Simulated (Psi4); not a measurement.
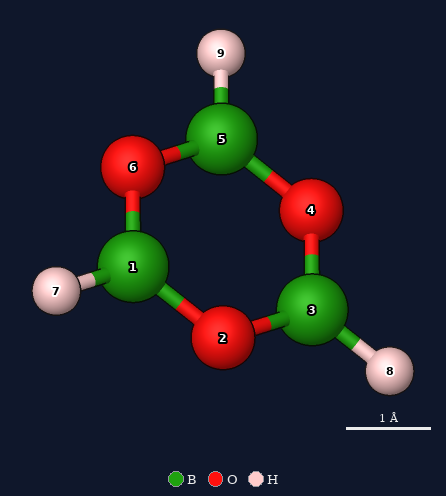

*The structure (ball-and-stick view, seen at a tilt; atoms are numbered from 1 in the order of the input).*

Bond lengths as drawn: B–H 1.19 Å and B–O 1.38 Å.

# Frequency calculation of B3H3O3

- system: B3H3O3, SMILES B1OBOBO1
- method: B3LYP/6-31G**, RKS, dispersion D3(BJ) (Psi4 1.11)

The geometry was optimised with B3LYP/6-31G**.

### The input (run_ase.py)
```python
import numpy as np
from ase.calculators.psi4 import Psi4
from ase.io import read
from ase.vibrations import Vibrations

a = read('b3h3o3.xyz')
calc = Psi4(atoms=a, method='b3lyp-d3bj2b', basis='6-31G**', memory='1600MB', num_threads=1, charge=0, multiplicity=1, label='b3h3o3', reference='rks')
a.calc = calc

vib = Vibrations(a, delta=0.01)
vib.run()
vib.summary()
```

### File b3h3o3.xyz
```
9
B3H3O3
B      1.305686     0.116248    -0.425972
O      0.615010    -1.057371    -0.627105
B     -0.688986    -1.176299    -0.202898
O     -1.302290    -0.115939     0.424745
B     -0.616616     1.060215     0.628838
O      0.687154     1.173191     0.202312
H      2.429351     0.216232    -0.792612
H     -1.281932    -2.188729    -0.377507
H     -1.147330     1.972600     1.170145
```

Machine: 1 thread of AMD EPYC (Zen 3), 192 GiB of memory available, shared host.

Command:
```bash
python run_ase.py
```

### What the program printed
```
gradient() will perform analytic gradient computation.

   => Loading Basis Set <=

    Name: 6-31G**
    Role: ORBITAL
    Keyword: BASIS

   => B3LYP-D3(BJ): Empirical Dispersion <=

        s6 =       1.000000
        s8 =       1.988900
        a1 =       0.398100
        a2 =       4.421100

         ---------------------------------------------------------
                                   SCF
                              RKS Reference
                        1 Threads,   1525 MiB Core
         ---------------------------------------------------------

  ==> Geometry <==

    Molecular point group: c1
    Full point group: C1

    Geometry (in Angstrom), charge = 0, multiplicity = 1:

       Center              X                  Y                   Z               Mass
    ------------   -----------------  -----------------  -----------------  -----------------
         B            1.305697910128     0.116247929349    -0.426078911153    11.009305360000
         O            0.615021910128    -1.057371070651    -0.627211911153    15.994914619570
         B           -0.688974089872    -1.176299070651    -0.203004911153    11.009305360000
         O           -1.302278089872    -0.115939070651     0.424638088847    15.994914619570
         B           -0.616604089872     1.060214929349     0.628731088847    11.009305360000
         O            0.687165910128     1.173190929349     0.202205088847    15.994914619570
         H            2.429362910128     0.216231929349    -0.792718911153     1.007825032230
         H           -1.281920089872    -2.188729070651    -0.377613911153     1.007825032230
         H           -1.147318089872     1.972599929349     1.180038088847     1.007825032230

  Running in c1 symmetry.

  Rotational constants: A =      0.19454  B =      0.19450  C =      0.09726 [cm^-1]
  Rotational constants: A =   5832.22628  B =   5831.06673  C =   2915.82575 [MHz]
  Nuclear repulsion =  200.894791446607684

  Charge       = 0
  Multiplicity = 1
  Electrons    = 42
  Nalpha       = 21
  Nbeta        = 21

  ==> Algorithm <==

  SCF Algorithm Type is DF.
  DIIS enabled.
  MOM disabled.
  Fractional occupation disabled.
  Guess Type is SAD.
  Energy threshold   = 1.00e-08
  Density threshold  = 1.00e-08
  Integral threshold = 1.00e-12

  ==> Primary Basis <==

  Basis Set: 6-31G**
    Blend: 6-31G**
    Number of shells: 45
    Number of basis functions: 105
    Number of Cartesian functions: 105
    Spherical Harmonics?: false
    Max angular momentum: 2

  ==> DFT Potential <==

   => LibXC <=

    Version 7.1.2

   => Composite Functional: B3LYP-D3BJ2B <=

    B3LYP-d3bj2b Hyb-GGA Exchange-Correlation Functional

    Deriv               =              1
    GGA                 =           TRUE
    Meta                =          FALSE

    Exchange Hybrid     =           TRUE
    MP2 Hybrid          =          FALSE

   => Exchange Functionals <=

    0.0800   Slater exchange
    0.7200         Becke 88

   => Exact (HF) Exchange <=

    0.2000               HF

   => Correlation Functionals <=

    0.1900   Vosko, Wilk & Nusair (VWN5_RPA)
    0.8100   Lee, Yang & Parr

   => LibXC Density Thresholds  <==

    XC_HYB_GGA_XC_B3LYP:  1.00E-15

   => Molecular Quadrature <=

    Radial Scheme          =       TREUTLER
    Pruning Scheme         =           NONE
    Nuclear Scheme         =       TREUTLER

    Blocking Scheme        =         OCTREE
    BS radius alpha        =              1
    Pruning alpha          =              1
    Radial Points          =             75
    Spherical Points       =            302
    Total Points           =         190184
    Total Blocks           =           1452
    Max Points             =            256
    Max Functions          =            104
    Weights Tolerance      =       1.00E-15

   => Loading Basis Set <=

    Name: (6-31G** AUX)
    Role: JKFIT
    Keyword: DF_BASIS_SCF

  ==> Integral Setup <==

  DFHelper Memory: AOs need 0.050 GiB; user supplied 0.638 GiB.
  SCF_SUBTYPE=INCORE selected. In-core MEM_DF algorithm will be used.
  Using in-core AOs.

  ==> MemDFJK: Density-Fitted J/K Matrices <==

    J tasked:                   Yes
    K tasked:                   Yes
    wK tasked:                   No
    Memory [MiB]:               653
    Algorithm:                 Core
    Schwarz Cutoff:           1E-12
    Mask sparsity (%):       1.3243
    Fitting Condition:        1E-10

   => Auxiliary Basis Set <=

  Basis Set: (6-31G** AUX)
    Blend: CC-PVDZ-JKFIT
    Number of shells: 171
    Number of basis functions: 561
    Number of Cartesian functions: 561
    Spherical Harmonics?: false
    Max angular momentum: 3

  Cached 100.0% of DFT collocation blocks in 0.480 [GiB].

  Minimum eigenvalue in the overlap matrix is 6.0186617279E-03.
  Reciprocal condition number of the overlap matrix is 7.9454604222E-04.
    Using symmetric orthogonalization.

  ==> Pre-Iterations <==

  SCF Guess: Superposition of Atomic Densities via on-the-fly atomic UHF (no occupation information).

   -------------------------
    Irrep   Nso     Nmo
   -------------------------
     A        105     105
   -------------------------
    Total     105     105
   -------------------------

  ==> Iterations <==

                           Total Energy        Delta E     RMS |[F,P]|

   @DF-RKS iter SAD:  -301.55876648410674   -3.01559e+02   0.00000e+00
   @DF-RKS iter   1:  -302.05045376737252   -4.91687e-01   8.40257e-03 ADIIS/DIIS
   @DF-RKS iter   2:  -301.67542231390939    3.75031e-01   1.26773e-02 ADIIS/DIIS
   @DF-RKS iter   3:  -302.33130467055537   -6.55882e-01   4.69521e-04 ADIIS/DIIS
   @DF-RKS iter   4:  -302.33253433416780   -1.22966e-03   1.02636e-04 ADIIS/DIIS
   @DF-RKS iter   5:  -302.33259417973096   -5.98456e-05   2.52073e-05 DIIS
   @DF-RKS iter   6:  -302.33259741929896   -3.23957e-06   3.04056e-06 DIIS
   @DF-RKS iter   7:  -302.33259743519346   -1.58945e-08   2.57764e-06 DIIS
   @DF-RKS iter   8:  -302.33259746171910   -2.65256e-08   2.19519e-07 DIIS
   @DF-RKS iter   9:  -302.33259746194517   -2.26066e-10   1.24547e-08 DIIS
   @DF-RKS iter  10:  -302.33259746194472    4.54747e-13   2.88506e-09 DIIS
  Energy and wave function converged.

  ==> Post-Iterations <==

   Electrons on quadrature grid:
      Ntotal   =   41.9999724306 ; deviation = -2.757e-05

    Orbital Energies [Eh]
    ---------------------

    Doubly Occupied:

       1A    -19.186856     2A    -19.186773     3A    -19.186752
       4A     -6.823959     5A     -6.823543     6A     -6.823459
       7A     -1.087899     8A     -1.028803     9A     -1.028723
      10A     -0.602307    11A     -0.602211    12A     -0.544893
      13A     -0.503784    14A     -0.461079    15A     -0.405622
      16A     -0.405334    17A     -0.403480    18A     -0.381372
      19A     -0.381298    20A     -0.337612    21A     -0.337443

    Virtual:

      22A     -0.018038    23A     -0.017981    24A      0.060467
      25A      0.110623    26A      0.149569    27A      0.149815
      28A      0.222352    29A      0.223103    30A      0.236542
      31A      0.244317    32A      0.328161    33A      0.328358
      34A      0.379971    35A      0.435448    36A      0.435538
      37A      0.448685    38A      0.449671    39A      0.481514
      40A      0.486696    41A      0.486795    42A      0.613679
      43A      0.657789    44A      0.706869    45A      0.707419
      46A      0.853679    47A      0.887718    48A      0.889160
      49A      0.942163    50A      0.942196    51A      1.003968
      52A      1.008016    53A      1.076247    54A      1.092738
      55A      1.092934    56A      1.178745    57A      1.199105
      58A      1.199302    59A      1.212767    60A      1.288191
      61A      1.288393    62A      1.307508    63A      1.387777
      64A      1.387823    65A      1.462459    66A      1.494896
      67A      1.495585    68A      1.679257    69A      1.680333
      70A      1.708202    71A      1.714285    72A      1.736018
      73A      1.736373    74A      1.800362    75A      1.801029
      76A      2.004427    77A      2.004493    78A      2.081879
      79A      2.190609    80A      2.190769    81A      2.259880
      82A      2.261282    83A      2.371102    84A      2.373575
      85A      2.441648    86A      2.499598    87A      2.512280
      88A      2.558832    89A      2.565391    90A      2.566551
      91A      2.771324    92A      2.771620    93A      2.904360
      94A      2.905581    95A      2.975423    96A      3.046306
      97A      3.194091    98A      3.199643    99A      3.409749
     100A      3.539934   101A      3.541215   102A      3.668077
     103A      4.068005   104A      4.068347   105A      4.137751

    Final Occupation by Irrep:
              A
    DOCC [    21 ]
    NA   [    21 ]
    NB   [    21 ]

  @DF-RKS Final Energy:  -302.33259746194472

   => Energetics <=

    Nuclear Repulsion Energy =            200.8947914466076838
    One-Electron Energy =                -810.5186138498404489
    Two-Electron Energy =                 339.0613731187606277
    DFT Exchange-Correlation Energy =     -31.7594461082819137
    Empirical Dispersion Energy =          -0.0107020691906532
    VV10 Nonlocal Energy =                  0.0000000000000000
    Total Energy =                       -302.3325974619447152

Computation Completed

Properties will be evaluated at   0.000000,   0.000000,   0.000000 [a0]

Properties computed using the SCF density matrix

 Multipole Moments:

 ------------------------------------------------------------------------------------
     Multipole            Electronic (a.u.)      Nuclear  (a.u.)        Total (a.u.)
 ------------------------------------------------------------------------------------

 L = 1.  Multiply by 2.5417464519 to convert [e a0] to [Debye]
 Dipole X            :          0.0008877            0.0000023            0.0008900
 Dipole Y            :         -0.0000904           -0.0000604           -0.0001508
 Dipole Z            :         -0.0127936            0.0094330           -0.0033606
 Magnitude           :                                                    0.0034797

 ------------------------------------------------------------------------------------

	total time  =         10 seconds =       0.17 minutes

         ------------------------------------------------------------
                                   SCF GRAD
         ------------------------------------------------------------

  ==> Geometry <==

    Molecular point group: c1
    Full point group: C1

    Geometry (in Angstrom), charge = 0, multiplicity = 1:

       Center              X                  Y                   Z               Mass
    ------------   -----------------  -----------------  -----------------  -----------------
         B            1.305697910128     0.116247929349    -0.426078911153    11.009305360000
         O            0.615021910128    -1.057371070651    -0.627211911153    15.994914619570
         B           -0.688974089872    -1.176299070651    -0.203004911153    11.009305360000
         O           -1.302278089872    -0.115939070651     0.424638088847    15.994914619570
         B           -0.616604089872     1.060214929349     0.628731088847    11.009305360000
         O            0.687165910128     1.173190929349     0.202205088847    15.994914619570
         H            2.429362910128     0.216231929349    -0.792718911153     1.007825032230
         H           -1.281920089872    -2.188729070651    -0.377613911153     1.007825032230
         H           -1.147318089872     1.972599929349     1.180038088847     1.007825032230

  Nuclear repulsion =  200.894791446607684

  ==> Basis Set <==

  Basis Set: 6-31G**
    Blend: 6-31G**
    Number of shells: 45
    Number of basis functions: 105
    Number of Cartesian functions: 105
    Spherical Harmonics?: false
    Max angular momentum: 2

  ==> DFJKGrad: Density-Fitted SCF Gradients <==

    Gradient:                    1
    J tasked:                  Yes
    K tasked:                  Yes
    wK tasked:                  No
    Integrals threads:           1
    Memory [MiB]:             1144
    Schwarz Cutoff:          1E-12
    Fitting Condition:       1E-10

   => Auxiliary Basis Set <=

  Basis Set: (6-31G** AUX)
    Blend: CC-PVDZ-JKFIT
    Number of shells: 171
    Number of basis functions: 561
    Number of Cartesian functions: 561
    Spherical Harmonics?: false
    Max angular momentum: 3

  ==> DFT Potential <==

   => LibXC <=

    Version 7.1.2

   => Composite Functional: B3LYP-D3BJ2B <=

    B3LYP-d3bj2b Hyb-GGA Exchange-Correlation Functional

    Deriv               =              1
    GGA                 =           TRUE
    Meta                =          FALSE

    Exchange Hybrid     =           TRUE
    MP2 Hybrid          =          FALSE

   => Exchange Functionals <=

    0.0800   Slater exchange
    0.7200         Becke 88

   => Exact (HF) Exchange <=

    0.2000               HF

   => Correlation Functionals <=

    0.1900   Vosko, Wilk & Nusair (VWN5_RPA)
    0.8100   Lee, Yang & Parr

   => LibXC Density Thresholds  <==

    XC_HYB_GGA_XC_B3LYP:  1.00E-15

   => Molecular Quadrature <=

    Radial Scheme          =       TREUTLER
    Pruning Scheme         =           NONE
    Nuclear Scheme         =       TREUTLER

    Blocking Scheme        =         OCTREE
    BS radius alpha        =              1
    Pruning alpha          =              1
    Radial Points          =             75
    Spherical Points       =            302
    Total Points           =         190184
    Total Blocks           =           1452
    Max Points             =            256
    Max Functions          =            104
    Weights Tolerance      =       1.00E-15

  -Total Gradient:
     Atom            X                  Y                   Z
    ------   -----------------  -----------------  -----------------
       1       -0.000170042931     0.000089396550     0.000148341587
       2        0.000069176044    -0.000198198987    -0.000124915224
       3        0.000139410789     0.000239587637     0.000094091971
       4       -0.000096608412    -0.000282300961     0.000149921767
       5        0.000904096378    -0.001338938096    -0.001728945673
       6        0.000322593078    -0.000131348065     0.000058315627
       7       -0.000348767215    -0.000032211986     0.000106320947
       8        0.000179524427     0.000314085838     0.000049709639
       9       -0.000803811999     0.001287713739     0.001157391539

	total time  =          2 seconds =       0.03 minutes
```

### Standard output
```
---------------------
  #    meV     cm^-1
---------------------
  0   13.3i    107.0i
  1    8.9i     71.4i
  2    2.4i     19.0i
  3    6.6      53.1
  4    7.7      62.4
  5   11.8      95.5
  6   26.4     213.1
  7   26.6     214.2
  8   48.7     393.1
  9   66.3     534.4
 10   66.6     536.9
 11  100.5     810.5
 12  114.4     922.5
 13  114.4     922.9
 14  114.4     923.0
 15  124.9    1007.5
 16  125.3    1010.7
 17  125.5    1012.3
 18  140.2    1130.9
 19  148.3    1196.4
 20  153.5    1238.1
 21  154.1    1242.5
 22  177.6    1432.3
 23  177.7    1433.1
 24  337.5    2722.2
 25  337.6    2722.8
 26  339.5    2738.2
---------------------
Zero-point energy: 1.523 eV
```

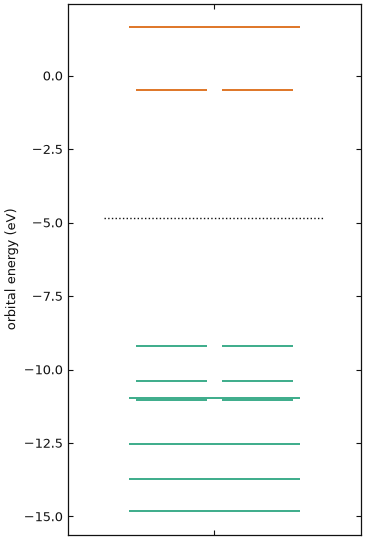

*Orbital energies near the frontier; the dotted line parts filled from empty levels, and levels within 0.02 eV of each other stand side by side.*

Highest filled −9.18 eV, lowest empty −0.49 eV, 8.69 eV apart.

### Results in brief

| quantity | value |
| --- | --- |
| outcome | converged |
| total energy | −302.332611 hartree |
| dispersion energy | −0.010704 hartree |
| basis functions | 105 |
| HOMO | −9.18 eV |
| LUMO | −0.49 eV |
| dipole moment | 0.00 D |
| wall time | 12 min |
| peak memory | 2.1 GiB |
